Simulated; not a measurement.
Single-point calculation of CH₃Si

System: CH₃Si, multiplicity 2.
Method: wB97M-V/def2-TZVPP, UKS.

The geometry was optimised with r2SCAN/def2-SVP.

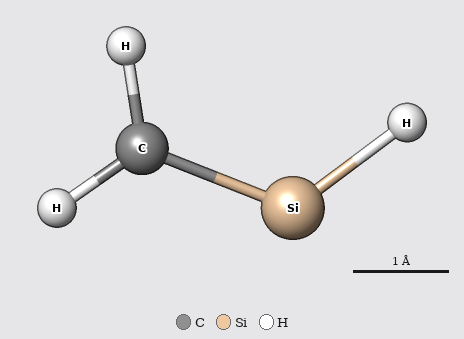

The input geometry (ball-and-stick view, seen on its broad side).

The input:
```yaml
crystal:
  periodic: [false, false, false]
  atoms:
    - symbol: C
      position_ang: [-0.188925, -0.030196, -0.424736]
    - symbol: Si
      position_ang: [0.803574, 0.732226, 0.753772]
    - symbol: H
      position_ang: [-1.260199, -0.188199, -0.241906]
    - symbol: H
      position_ang: [0.185653, -0.387140, -1.388680]
    - symbol: H
      position_ang: [0.244996, 1.209009, 2.064551]
basis:
  gaussian: {orbitals: def2-TZVPP}
magnetization: {spin_polarized: true, initial_magnetization: 1}
hamiltonian: {xc: {name: wB97M-V}}
```

Hardware: 1 thread of Arm Neoverse V2, 112 GiB of memory available, shared host.

Run as:
```bash
dft run run.yaml --threads 1 --pin off --max-ram 3480MiB --events-out events.jsonl --progress --plain --runs-dir runs
```

Output:
```
Functional definition: wB97M-V
  name "wB97M-V"
  parameter omega = 0.3/bohr
  parameter cx = 0.15
  parameter cx01 = 1.007
  parameter cx10 = 0.259
  parameter css00 = 0.443
  parameter css04 = -1.437
  parameter css10 = -4.535
  parameter css20 = -3.390
  parameter css43 = 4.278
  parameter cos00 = 1.000
  parameter cos10 = 1.358
  parameter cos20 = 2.924
  parameter cos21 = -8.812
  parameter cos60 = -1.390
  parameter cos61 = 9.142
  parameter b = 6.0
  parameter c = 0.01
  gx(w, u) = 1 - cx + cx01*u + cx10*w
  gss(w, u) = css00 + css04*u^4 + css10*w + css20*w^2 + css43*w^4*u^3
  gos(w, u) = cos00 + cos10*w + (cos20 + cos21*u)*w^2 + (cos60 + cos61*u)*w^6
  exchange = spin_sum(e_x_unif_sr(omega)*gx(b97_w, b97_u_x)) + cx*exact_x_sr(omega) + exact_x_lr(omega)
  correlation = spin_sum(e_c_pw_mod_same_spin*gss(b97_w, b97_u_same))
      + integral(e_c_pw_mod_opposite_spin*gos(b97_w_opposite, b97_u_opposite)) + vv10(b, c)
648 factors; their error is unknown
154 factors; integrals over basis functions are off by at most 1.5e-5 eV
mean field evaluation 1: about -8954.0096 eV, gradient 3.3e1 eV
mean field evaluation 2: about -8951.3714 eV, gradient 3.8e1 eV
mean field evaluation 4: about -8959.6688 eV, gradient 8.1e-1 eV
mean field evaluation 8: about -8959.6858 eV, gradient 1.0e-1 eV
mean field evaluation 16: about -8959.6867 eV, gradient 1.0e-3 eV
mean field -8959.68674538 eV, -329.2624147991 hartree, gradient 8.5e-5 eV, S^2 0.763032; 0 other end points of the search recorded, 0 dependent functions left out
reference -8959.68678394 eV, -329.2624162158 hartree; 12, 11 occupied and 103, 104 virtual orbitals, 648 factors
Total energy: -8959.68678394 eV, -329.2624162158 hartree
```

Key numbers:

```json
{"quantity": "outcome", "value": "converged"}
{"quantity": "total energy", "value": "−329.262416 hartree"}
{"quantity": "basis functions", "value": "115"}
{"quantity": "⟨S²⟩", "value": "0.763"}
{"quantity": "SCF solution under orbital rotations", "value": "stable"}
{"quantity": "wall time", "value": "9.9 s"}
{"quantity": "peak memory", "value": "0.27 GiB"}
```
